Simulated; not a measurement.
# Run report: Cu, single-point calculation

- system: Cu (Fm-3m, 2 atoms in the cell)
- method: DFT, r2SCAN, plane waves, PAW, no spin polarisation

Figures and captions count atoms from 1; the log counts them from 0 in places.

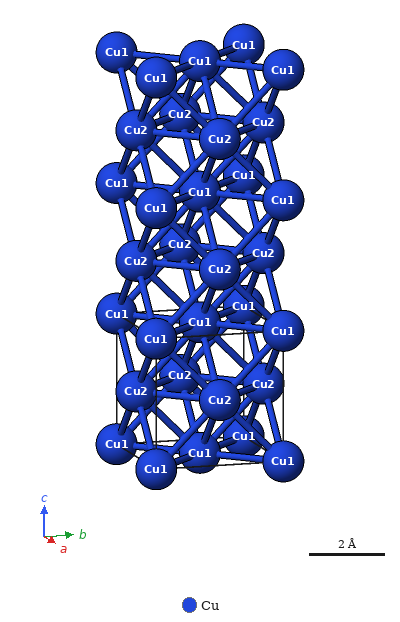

*The structure (ball-and-stick view of the cell 2 times as large as that of the calculation, set on its symmetry axes, repeated 1 × 1 × 3, seen slightly off an axis; atoms are numbered from 1 in the order of the input).*

Near neighbours in the crystal (not all of them lie inside the picture): Cu has 12 Cu at 2.53 Å.

## Input file
```yaml
crystal:
  lattice:
    - [-1.7881422212, 1.7881422212, 0.0]
    - [0.0, 0.0, 3.5762844424]
    - [1.7881422212, 1.7881422212, 0.0]
  atoms:
    - { symbol: Cu, position: [0.0, 0.0, 0.0] }
    - { symbol: Cu, position: [0.5, 0.5, 0.5] }
kpoints:
  mp_grid: { grid: [10, 7, 10] }
scf:
  occupations: { method: fermi_dirac, width: 0.05 }
  eigensolver: { kind: davidson }
hamiltonian:
  xc: r2scan
  pseudopotentials: { kind: paw }
output:
  forces: true
  stress: true
  eigenvalues: true
  write_density: true
  write_potential: true
  elf: true
  volumetric_format: npy
basis:
  precision: f64
```

Run as:
```bash
dft run input.yaml --threads 1 --pin off --max-ram 3584MiB --backend cpu --events-out ev --progress --plain --runs-dir out
```

## Output
```
Engine: dft, x86_64-unknown-linux-gnu
Pseudopotentials: kind: paw
Pseudopotential: Cu, paw, valence charge 19, recommended cutoff 500 eV (meta_gga), Cu.paw
Functional definition: r2SCAN
  parameter k0 = 0.174
  parameter k1 = 0.065
  parameter a1 = 4.9479
  exchange = r2scan_x(k0 = k0, k1 = k1, a1 = a1)
  correlation = r2scan_c
Crystal: 2 atoms, lattice volume = 22.870 Å³
Basis set: ecut = 500 eV, 585 PW (Γ), exchange–correlation on 80×108×80 points (64 copies of the dense FFT grid, shifted against one another)
Bands: 23, of which v1, the nominal top of the filled ones, is band 19 counted from 1 (18 counted from 0)
Symmetry: 32 space group operations
Space group: Fm-3m (ITA 225), of the structure as read, at distance tolerance 2.8e-5 Å
k-points: 84 of 700
Non-local potential: Cu, projectors of the file, l = 0: 3, l = 1: 2, l = 2: 3, l = 3: 1
PAW form: soft (Blöchl's): semilocal exchange-correlation on the pseudo side does not see the compensation charge
PAW frozen core: Cu, regenerated for the run's functional (the file was generated under x = pbe(κ = 0.804, μ = 0.2195149727645171), c = pbe(β = 0.06672455060314922))
PAW one-centre angular grid: Cu, 590 points (default); XC on 160 Gauss nodes
Initial density: superposition of atomic densities (neutral atoms: chi_scale 0, normalization atom), corrected by the library's trained network
Initial wavefunctions: pseudopotential atomic-orbital guess
Functional: x = r2scan, c = r2scan; τ floored in thin density (d = 2e-4 eV/Å³)
SCF iter   1: F=—  HF=-13262.499577 eV  |F-HF|=—  |Δ(HF+E_count)|=         —  Δρ=3.98e-2  dr2=1.97e-1  dr2_τ=1.50e-3  ethr=1.77e-3  ⟨swp⟩=8.4  Hψ=8485  notcnv=0
preconditioner: auto → none  [metal: Δε(μ)=0.028 eV  Ē_g=11.676 eV  σ=0.050 eV  W_gap=0.14  n_scr=6 (ndim 8)  ℏωp=36.4 eV  f_vac=0.000  D(μ)=1.01/eV (n_scr^D=6)  sad-step TF]
iter 2 solved again at ethr=2.20e-5 eV; its pass at ethr=5.17e-4 eV (dr2=8.34e-3 eV) is discarded
SCF iter   2: F=—  HF=-13262.478088 eV  |F-HF|=—  |Δ(HF+E_count)|=   2.15e-2  Δρ=1.04e-2  dr2=8.34e-3  dr2_τ=2.38e-3  ethr=2.20e-5  ⟨swp⟩=2.0  Hψ=8498  notcnv=0  defer=2
SCF iter   3: F=—  HF=-13262.465566 eV  |F-HF|=—  |Δ(HF+E_count)|=   1.25e-2  Δρ=6.32e-3  dr2=5.98e-3  dr2_τ=4.93e-5  ethr=2.20e-5  ⟨swp⟩=4.0  Hψ=6198  notcnv=0  defer=2
SCF iter   4: F=—  HF=-13262.463742 eV  |F-HF|=—  |Δ(HF+E_count)|=   1.82e-3  Δρ=4.62e-4  dr2=7.63e-6  dr2_τ=3.71e-6  ethr=1.57e-5  ⟨swp⟩=2.7  Hψ=3620  notcnv=0  defer=1
SCF iter   5: F=—  HF=-13262.463917 eV  |F-HF|=—  |Δ(HF+E_count)|=   1.75e-4  Δρ=6.47e-4  dr2=4.37e-5  dr2_τ=7.90e-7  ethr=2.01e-8  ⟨swp⟩=4.4  Hψ=6262  notcnv=0
SCF iter   6: F=—  HF=-13262.463901 eV  |F-HF|=—  |Δ(HF+E_count)|=   1.62e-5  Δρ=1.25e-4  dr2=1.56e-6  dr2_τ=2.46e-8  ethr=2.01e-8  ⟨swp⟩=4.0  Hψ=5831  notcnv=0
SCF iter   7: F=-13262.463900 eV  HF=-13262.463900 eV  |F-HF|=1.47e-7  |Δ(HF+E_count)|=   4.60e-7  Δρ=2.75e-5  dr2=8.72e-8  dr2_τ=9.14e-10  ethr=4.11e-9  ⟨swp⟩=3.1  Hψ=4444  notcnv=0
the search or the solves at the SCF's close seem to have found levels that the self-consistency loop had missed (the run counts 1). By its estimate they hold under 1e-12 electrons; where the run keeps them, the occupations were computed again with them
SCF 1 converged in 7 iterations: F = -13262.463900 eV  dr2 = 8.72e-8
  Residual-converged pass: ⟨swp⟩=6.0  Hψ=8845  notcnv=0  max |occ|·‖R‖ = 9.9e-9 eV (tolerance 1.0e-8 eV)  dr2=8.66e-8  dr2_τ=8.87e-10  dr2_onsite=8.48e-8  max |Δocc| = 9.6e-10
  greatest PAW one-centre occupation: 1.000 electrons in one spin orbital (limit 2), on the Cu atom at site 1 (counted from 0), in its partial waves of l = 0
SCF converged after 7 iterations
Free energy (F): -13262.463900 eV
Harris-Foulkes:  -13262.463900 eV  (|F-HF|=1.47e-7)
Internal energy: -13262.455737 eV  (E = F + TS)
E sigma→0 (E₀):  -13262.459818 eV
Entropy (-TS):   -0.008164 eV (-4.082 meV/atom)
Fermi energy:    17.258333 eV
--- Per-component energies (eV) ---
  E_band       = -749.487837
  E_kinetic    = 600.009883
  E_local      = -8001.996637  (includes V_loc(G=0)·N_el)
  E_nonlocal   = 790.580077
  E_hartree    = 3537.796713
  E_xc         = -167.884646
  E_vxc        = -249.776466  (∫ρ·V_xc dr)
  E_paw        = -3356.079404  (= ΣΔE_a)
  E_vpaw       = -981.918215  (= ΣTr[D̂ρ^β])
  E_aug_tail   = 0.000308  (compensation charges beyond the density's cutoff)
  E_vtau       = 17.984167  (kinetic-family band-sum trace: ∫τ·v_τ [+ j·A + Jᵃ·Aᵃ] dr)
  E_ewald      = -6664.279816
  E_core_change = -0.602216  (= ΣΔE_core)
  E_smearing   = -0.008164  (= −TS)
  E_closure    = -0.000000  (closes the sum)
  Σ components = -13262.463900   (vs F -13262.463900, Δ=0.00e0)
--- Forces (eV/Å), atoms counted from 1 ---
  atom   1  Cu     0.00000000     0.00000000     0.00000000
  atom   2  Cu     0.00000000     0.00000000     0.00000000
  max |Σ_I F_I| component: 1.46e-29 eV/Å
--- Stress (GPa, compression-positive) ---
        0.475974       0.000000       0.000000
       -0.000000       0.475974      -0.000000
        0.000000       0.000000      -0.943630
  P = ⅓ Tr σ = 0.0028 GPa (0.028 kbar)
--- Band table (eV; the first three rows and the last of 84) ---
  k-point 0: bands = ["-99.2648", "-99.2432", "-55.1387", "-55.0641", "-55.0641", "-55.0201", "-55.0166", "-55.0166", "7.2736", "11.9978", "12.5140", "14.0449", "14.0449", "14.0455", "14.9068", "14.9114", "15.5008", "15.6971", "15.6971", "18.7813", "24.9097", "31.2023", "31.2023"]
  k-point 1: bands = ["-99.2637", "-99.2432", "-55.1352", "-55.0693", "-55.0625", "-55.0241", "-55.0224", "-55.0173", "7.5321", "12.1171", "12.5858", "13.9829", "14.0905", "14.1027", "14.8667", "14.9138", "15.3041", "15.4125", "15.6627", "19.4396", "24.9968", "28.8274", "31.5710"]
  k-point 2: bands = ["-99.2609", "-99.2434", "-55.1253", "-55.0823", "-55.0578", "-55.0439", "-55.0294", "-55.0193", "8.2887", "12.4317", "12.7753", "13.8232", "14.2086", "14.2217", "14.6156", "14.7537", "14.9871", "15.1874", "15.5610", "20.9226", "24.8626", "25.6692", "32.6347"]
  k-point 83: bands = ["-99.2432", "-99.2432", "-55.1076", "-55.1076", "-55.0917", "-55.0917", "-55.0682", "-55.0682", "12.7387", "12.7387", "13.2117", "13.2117", "13.7733", "13.7733", "14.9055", "14.9055", "15.6977", "15.6977", "22.7924", "22.7924", "24.9317", "24.9317", "25.8119"]
```

## File rho_z.tsv
```
# z_ang	rho[e/angstrom^3]
# format = dft-planar-average/11
# lattice	-1.788142221	1.788142221	0.000000000
# lattice	0.000000000	0.000000000	3.576284442
# lattice	1.788142221	1.788142221	0.000000000
# sites	2
# site	29	0.000000000	0.000000000	0.000000000
# site	29	0.000000000	1.788142221	1.788142221
0.000000	3.031527e0
0.126441	2.674632e0
0.252881	1.889430e0
0.379322	1.169063e0
0.505763	7.487199e-1
0.632204	6.204378e-1
0.758644	7.487199e-1
0.885085	1.169063e0
1.011526	1.889430e0
1.137967	2.674632e0
1.264407	3.031527e0
1.390848	2.674632e0
1.517289	1.889430e0
1.643730	1.169063e0
1.770170	7.487199e-1
1.896611	6.204378e-1
2.023052	7.487199e-1
2.149493	1.169063e0
2.275933	1.889430e0
2.402374	2.674632e0
```

## File v_z.tsv
```
# z_ang	v_es[eV]	v_tot[eV]
# format = dft-planar-average/11
# xc	r2scan
# density_cutoff_ev	2000
# datasets	Cu=:simpson_from_first_knot:soft:shift=0
# lattice	-1.788142221	1.788142221	0.000000000
# lattice	0.000000000	0.000000000	3.576284442
# lattice	1.788142221	1.788142221	0.000000000
# sites	2
# site	29	0.000000000	0.000000000	0.000000000
# site	29	0.000000000	1.788142221	1.788142221
0.000000	7.023184e0	-6.591338e0
0.126441	7.222437e0	-6.133470e0
0.252881	7.817528e0	-5.250349e0
0.379322	8.642052e0	-4.110896e0
0.505763	9.335309e0	-3.096187e0
0.632204	9.604154e0	-2.791402e0
0.758644	9.335309e0	-3.096187e0
0.885085	8.642052e0	-4.110896e0
1.011526	7.817528e0	-5.250349e0
1.137967	7.222437e0	-6.133470e0
1.264407	7.023184e0	-6.591338e0
1.390848	7.222437e0	-6.133470e0
1.517289	7.817528e0	-5.250349e0
1.643730	8.642052e0	-4.110896e0
1.770170	9.335309e0	-3.096187e0
1.896611	9.604154e0	-2.791402e0
2.023052	9.335309e0	-3.096187e0
2.149493	8.642052e0	-4.110896e0
2.275933	7.817528e0	-5.250349e0
2.402374	7.222437e0	-6.133470e0
```

## Summary

- outcome: converged
- space group (tolerance 0.01 Å): Fm-3m (225)
- electrons treated: 38
- free energy: −13262.4639 eV
- Fermi energy: 17.258 eV
- pressure: 0.00 GPa
- largest force (length of the vector): under 0.001 eV/Å
- hardware: 1 thread of Intel Xeon (Sapphire Rapids), 64 GiB of memory available, shared host
- wall time: 6.7 s
- peak memory: 0.4 GiB

Settings chosen away from the usual ones: kpoints.mp_grid.grid = [10, 7, 10], scf.eigensolver.kind = "davidson", basis.precision = "f64". These settings are looser than, or depart from, a standard set-up, so the numbers are not reference values for this system.
